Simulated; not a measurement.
# What Rb3N (model cell, started as BiF3 type) distorts into, part 3 of 3

Aim: this structure of Rb3N (model cell, started as BiF3 type) is to be tested for unstable modes, and one is followed downhill.

DFT PBEsol, scalar-relativistic, plane waves, PAW.

So far. Step 4 (The mode frozen in, largest atomic shift 0.6 Å): The run ends at a pressure of 0.98 GPa, with forces up to 0.14 eV/Å. Step 5 (Energy along the mode, all amplitudes (two of the runs …): The lowest of the steps tried is the last one, at 0.6 Å, 7.38 meV/atom below the parent; the bottom of the well need not coincide with a step.

The structure was built from a prototype and need not be the compound's stable phase.

### Step 7. Modes of the new phase

A relaxed structure may still be a saddle point, so its zone-centre modes are computed. No field response is asked, since the mesh shows no gap.

Input file input.yaml:

```yaml
crystal:
  lattice:
    - [0.0, 5.4033206742, 5.4033206742]
    - [6.2783805021, 1.3473665989, 4.0559540754]
    - [6.2783805021, 4.0559540754, 1.3473665989]
  atoms:
    - { symbol: "N", position: [-0.1495914196, 0.0, 0.0] }
    - { symbol: Rb, position: [0.1273640303, 0.3591188587, 0.3591188587] }
    - { symbol: Rb, position: [0.8456017478, 0.6408811413, 0.6408811413] }
    - { symbol: Rb, position: [0.582886697, 0.5, 0.5] }
kpoints:
  mp_grid: { grid: [8, 8, 8] }
hamiltonian:
  xc: pbesol
scf:
  occupations: { method: methfessel_paxton, width: 0.15 }
output:
  eigenvalues: true
phonons:
  method: dfpt
```

On the command line:

```sh
$ dft run input.yaml --threads 4 --pin off --max-ram 7168MiB --backend cpu --events-out ev --progress --plain --runs-dir out
```

Numbers of over 12 decimals in the logs are rounded to 6 here.

The log of the run:

```text
[...]
Crystal: 4 atoms, lattice volume = 183.773 Å³
Basis set: ecut = 420 eV, 3623 PW (Γ), exchange–correlation on 108×108×108 points (8 copies of the dense FFT grid, shifted against one another)
Bands: 20, of which v1, the nominal top of the filled ones, is band 16 counted from 1 (15 counted from 0)
Symmetry: 4 space group operations
k-points: 260 of 512 (irreducible under 1 space group operation, time reversal used)
[...]
SCF iter   1: F=—  HF=-10027.455929 eV  |F-HF|=—  |Δ(HF+E_count)|=         —  Δρ=1.27e-2  dr2=4.94e-1  ethr=1.77e-3  ⟨swp⟩=8.0  Hψ=27288  notcnv=0
[...]
SCF iter  13: F=-10027.415131 eV  HF=-10027.415131 eV  |F-HF|=5.46e-12  |Δ(HF+E_count)|=    0.00e0  S|Δr|=    0.00e0  Δρ=2.18e-8  dr2=2.60e-12  ethr=1.00e-12  ⟨swp⟩=6.0  Hψ=23879  notcnv=0
SCF 1 converged in 13 iterations: F = -10027.415131 eV  dr2 = 2.60e-12
[...]
DFPT response loops at Γ: preconditioner auto → Kerker (q_TF=auto, 2.039 Å⁻¹) (partly filled bands, converged f_vac=0.055); β = 1.00, the filter's whole step (`scf.mixing.beta` (0.50) is not read by the response loops under this deck's `scf.mixing.preconditioner`; to damp them name `kerker` or `kerker_dos`, under which they read `scf.mixing.beta`, and type it under 1.00, their step now; both keys bind the ground state too); Broyden in place of MSR1
SCF converged after 13 iterations
[...]
Free energy (F): -10027.415131 eV
[...]
Internal energy: -10027.429332 eV  (E = F + TS)
E sigma→0 (E₀):  -10027.418682 eV
Entropy (-TS):   0.014201 eV (3.550 meV/atom)
Fermi energy:    3.410593 eV
[...]
--- Band table (eV; the first three rows and the last of 260) ---
  k-point 0: bands = [... 12 lower, -6.6052, 2.3870, 2.9897, 2.9938, 3.4306, 5.0305, 5.5250, 5.5664]
  k-point 1: bands = [... 12 lower, -6.5553, 2.4378, 3.0607, 3.0811, 3.5001, 5.0680, 5.5999, 5.7181]
  k-point 2: bands = [... 12 lower, -6.5309, 2.6048, 3.1585, 3.1816, 3.7407, 5.2149, 5.8666, 6.1241]
  k-point 259: bands = [... 12 lower, -6.5867, 2.4075, 2.8118, 3.4312, 3.6965, 4.0383, 5.3569, 5.8264]
--- Phonons (Γ-DFPT): 6 representative perturbations + reference, on 260 of 512 k-points (Σ response iterations 23) ---
  k mesh reduced under 1 symmetry operation, with k and −k counted as one. Each operation leaves every solved perturbation unchanged. A smaller set is not used because it would not reduce the number of displacements times k-points to solve
  ASR residual: 2.502e-5 → 0.000e0 eV/Å²; symmetrization residual: 1.427e-6 eV/Å²
  ASR residual per site (eV/Å²): 2.50e-5 5.60e-6 5.60e-6 8.54e-6
[...]
non-analytic LO–TO correction: not included (Born effective charges unavailable; polar crystals: no LO–TO splitting at Γ)
```

Wall time 2.5 min (4 threads of Intel Xeon 6975P-C (Granite Rapids), shared host); peak memory 3.2 GiB.

This step gave:

```yaml
sum_rule_residual_before_enforcement: 2.50e-5 eV/Å²
point_group: mm2
highest_optical_mode_at_the_zone_centre_no_lo_to_term: 267.4 cm⁻¹
lowest_optical_zone_centre_mode: 27.97 cm⁻¹
```

Patterns of degenerate modes are one choice out of their space. Modes at Γ, with each element's share of the kinetic energy:

```csv
mode,frequency (cm⁻¹),symmetry,N %,Rb %
1,0.0,acoustic,5,95
2,0.0,acoustic,5,95
3,0.0,acoustic,5,95
4,28.0,B2,0,100
5,44.8,B1,0,100
6,46.6,A2,0,100
7,78.3,A1,3,97
8,79.4,B2,3,97
9,116.4,A1,0,100
10,232.5,B1,95,5
11,262.6,B2,92,8
12,267.4,A1,92,8
```

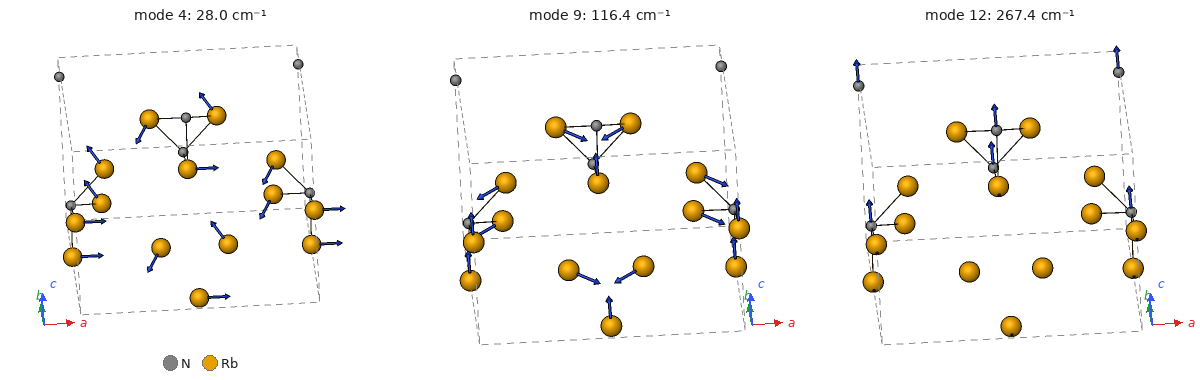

Displacement patterns of modes 4, 9 and 12 at Γ; arrows are exaggerated. Bonds to atoms that aren't drawn are left out. Some periodic images of atoms are drawn too.

Before it was imposed, the acoustic sum rule was missed by 2.5e-5 eV/Å². Small misses are needed for a sound result but don't prove that mesh and cutoff are converged. The lowest optical mode is real, 28.0 cm⁻¹.

### Step 8. The phases reached

The phases reached along the modes that were followed are set side by side.

Energies are those of the first relaxation, on the mesh of the frozen mode; space group, volume and gap are those of the last relaxation. Phases, by row:

```csv
mode frozen in,space group,energy from parent (meV/atom),volume (Å³/atom),gap on mesh (eV),lowest zone-centre optical mode (cm⁻¹),largest shift (Å)
parent,Fm-3m,0,27.1,0,–,–
"q = (0, -0.5, -0.5), 90i cm⁻¹",Pmmn,-300.4,43.91,0,11.1,1.416
"q = (0, -0.5, -0.5), 90i cm⁻¹",Cmmm,-288.9,47.67,0,16.6,1.97
"q = (0, -0.5, -0.5), 90i cm⁻¹",P2_1/m,-302.5,43.17,0,11.3,1.502
"q = (0, 0, 0), 85i cm⁻¹",I4mm,-209,56.83,0,12.1,3.535
"q = (0, 0, 0), 85i cm⁻¹",R3m,-210.1,43.47,0,38.3,2.786
"q = (0, 0, 0), 85i cm⁻¹",Imm2,-296.2,45.94,0,28,1.372
```

### Step 9. What came out

```
unstable mode of the parent                                                      : q = (0, 0, 0), 85i cm⁻¹
depth at the lowest point sampled                                                : 7.38 meV/atom
largest atomic shift at that point                                               : 0.6 Å
space group reached (within 0.01 Å)                                              : Imm2
energy gained over the parent (first relaxation, on the mesh of the frozen mode) : 296 meV/atom
volume per atom, phase reached                                                   : 45.9 Å³
lowest optical zone-centre mode, phase reached                                   : 28.0 cm⁻¹
highest optical mode at the zone centre (no LO-TO term), phase reached           : 267 cm⁻¹
```

What this shows: Along this mode the structure falls into Imm2, 296 meV/atom below the parent. At the parent's cell the well is 7.382 meV/atom deep on the steps tried, with its lowest point at a shift of 0.6 Å. That is the last step tried, so the steps alone don't bracket the bottom of the well. Relaxing atoms and cell changes the gain by +288.80 meV/atom against the lowest step (energies at zero smearing). Most of the total comes from this relaxation. The new phase has no imaginary mode at the zone centre of its cell; other wavevectors were not checked. Of the 6 patterns followed to their end from this parent, this one ends 6.35 meV/atom above the lowest, P2_1/m. Each path keeps the symmetry of its pattern, so a lower phase may lie along a pattern not tried. With no gap, or one that is small against the smearing, the frequencies hang on the k mesh and the smearing, most of all near Kohn anomalies. The program warns that the interpolation holds no quadrupole term, so branches close to Γ can be off in this crystal. The volume moved by more than a tenth on the k mesh of the start, so the energy gain is rough. A phonon run warned that its eigensolver left some bands unconverged in a pass. The starting cell was built on a prototype and not taken from a measurement, so the phase need not exist.

[Logs are printed without paths, hosts, clocks, repeated set-up lines and the standing remarks that a program may print on its own settings, such as how far it seeks lower states.]

[Hosts, paths, dates, database ids (printed as entryN), source tags and the programs' standing remarks are cut or masked in the printed files.]
